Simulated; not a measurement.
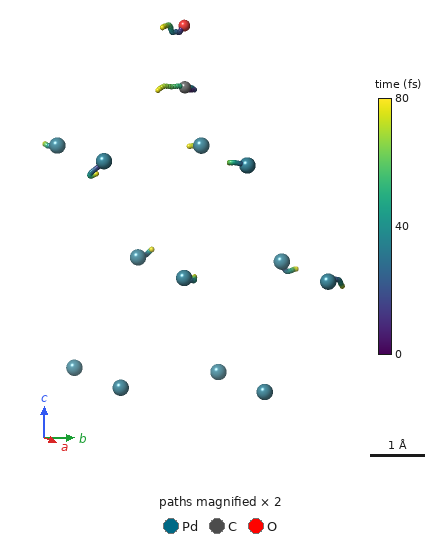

Molecular dynamics of CO on Pd(111) (14 atoms in the cell), 80 fs long. Dots mark each atom's position at evenly spaced times, coloured by time; spheres stand at the starting positions. The excursions are magnified 2 times. Fixed atoms have no trace. Seen slightly off an axis in the simulation cell, with the vacuum cut short.

All numbers below come from DFT LDA, scalar-relativistic, plane waves, PAW. Set-up: plane-wave cutoff 420 eV; k-point mesh 2 × 2 × 1; Fermi-Dirac smearing 0.002 eV; low-accuracy preset; 4 atoms held fixed; Langevin thermostat (NVT); set temperature 500 K; time step 1 fs; friction 0.005 per fs.

**What do the traces tell about the motion?**

In the second half of the run the atoms are, in the root-mean-square, this far from where they began (common drift taken out): O 0.21 Å, C 0.19 Å, Pd 0.15 Å. The run lasts only 80 fs, too short to tell vibration from diffusion. The smearing is very narrow for so coarse a k-point mesh, which makes the forces of a metal noisy.

Limits of the set-up: the k-point mesh is coarse for a cell with partly filled bands; the program's low-accuracy preset was used; the periodic images lie only 5.5 Å apart, so the values are limited by the cell's size.

The LDA dynamics run behind this (14 atoms in its input) took 12 min of wall time on 2 threads of Intel Xeon Platinum 8375C (Ice Lake), with a peak memory of 1.4 GiB. The command was `dft run input.yaml --threads 2 --pin off --max-ram 5120MiB --backend cpu --events-out ev --progress --plain --runs-dir out`. The host was shared, and the program was a development build.
